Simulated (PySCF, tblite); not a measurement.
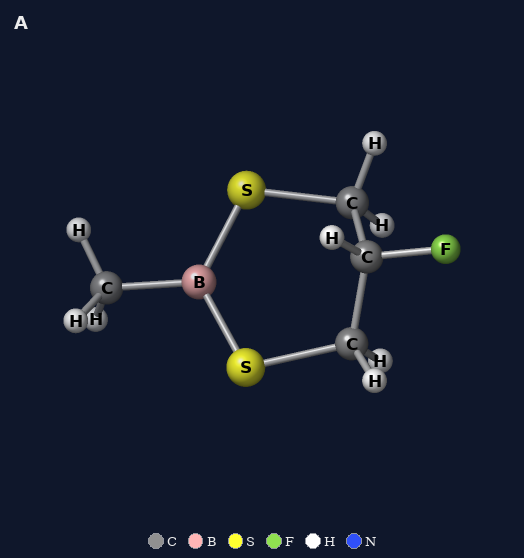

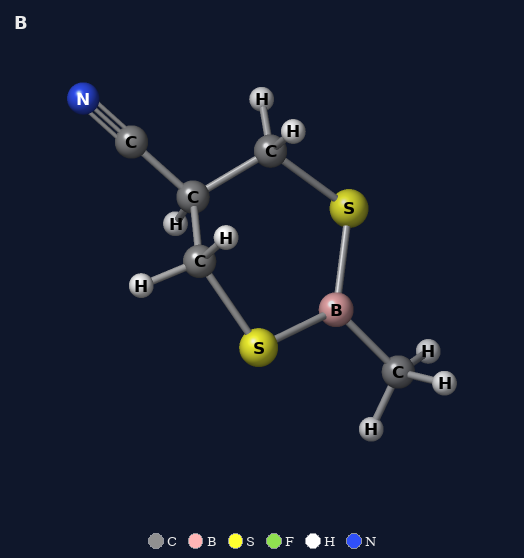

Two related species, optimised with GFN2-xTB; properties computed with PySCF 2.14.0. Both: charge 0, singlet.

Question. Identify both.

Answer. A is C4H8BFS2 (CB1SCC(F)CS1), B is C5H8BNS2 (CB1SCC(C#N)CS1).

Compare them. With PBE0/pcSseg-1: dipole moment (D), HOMO–LUMO gap (eV), HOMO energy (Kohn–Sham orbital) (eV), shielding of B (ppm), Hirshfeld charge of B (e), IAO charge of B (e). With GFN2-xTB: mean B–C length (Å), mean B–S length (Å).

| quantity | A | B |
| --- | --- | --- |
| dipole moment (D) | 0.50 | 2.01 |
| HOMO–LUMO gap (eV) | 6.62 | 6.66 |
| HOMO energy (Kohn–Sham orbital) (eV) | −7.17 | −7.40 |
| shielding of B (ppm) | 40.5 | 40.4 |
| Hirshfeld charge of B (e) | 0.08 | 0.08 |
| IAO charge of B (e) | −0.09 | −0.09 |
| mean B–C length (Å) | 1.583 | 1.583 |
| mean B–S length (Å) | 1.791 | 1.791 |

Each is one conformer, and GFN2-xTB frequency runs at these geometries show minima.

The geometry is semi-empirical. Around B such bond lengths and angles can be off by a tenth of an ångström or more and by several degrees, and values that hang on the shape move with them.

Wall times with 16 to 17 atoms in the input: PBE0/pcSseg-1 NMR shielding in PySCF (2 runs), 68 to 70 s each. They ran on one thread of Arm Neoverse N1. The hosts were shared, so the times are rough.
